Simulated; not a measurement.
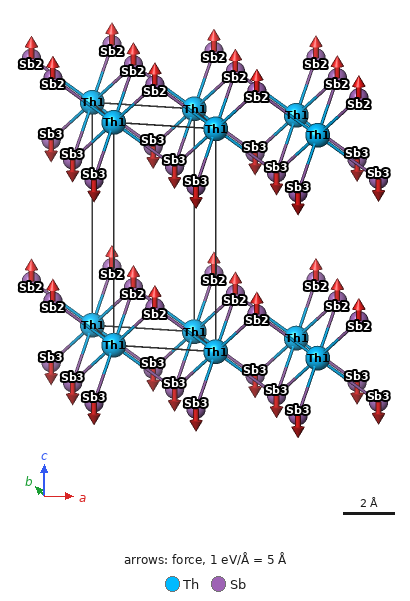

Starting geometry of a crystal of ThSb₂ (built on the CdI2 type) with the computed forces as red arrows. Style: ball-and-stick. Shown: the cell of the calculation, repeated 2 × 1 × 1 with one cell outlined, slightly off an axis.

Case: volume × 0.960.

Level of theory: DFT LDA, scalar-relativistic, plane waves, PAW. (plane-wave cutoff 420 eV; k-point mesh 8 × 8 × 4; occupations gaussian; smearing width 0.05 eV; no spin polarisation; cell relaxed at fixed volume; force threshold 0.01 eV/Å; at most 40 steps)

Question: What follows when this structure is relaxed?

Answer: It isn't relaxed: the largest force vector, on Sb atoms, is 0.18 eV/Å. The atoms end up moving mostly along the starting forces (cosine between the two patterns 1.00). The largest moves relative to the cell, 0.046 Å, are those of Sb2 and Sb3. Sb3 goes along −c. Th stays in place. The drawn cell changes at constant volume: a = b 4.246 → 4.360 Å (+2.7 %), c 8.961 → 8.500 Å (−5.1 %). Some distances before and after: Th1–Sb2 3.078 → 3.102 Å. Among the angles between lasting bonds that change: Sb2–Th1–Sb3 92.8° → 90.7°, Sb2–Th1–Sb2 87.2° → 89.3°, Th1–Sb2–Th1 87.2° → 89.3°. The space group stays P-3m1 (No. 164). Over 6 accepted moves (7 points after the start) the energy falls by 4.2 meV per atom. The largest force component goes from 0.18 to 0.0035 eV/Å. Pressure: 0.44 GPa at the start and −0.77 GPa at the end. At 1 point the geometry stayed and the basis and grid were re-selected for the new cell (energy shift of less than 0.05 meV per atom at most each time). The run took roughly 2.4 core-minutes on a shared host.
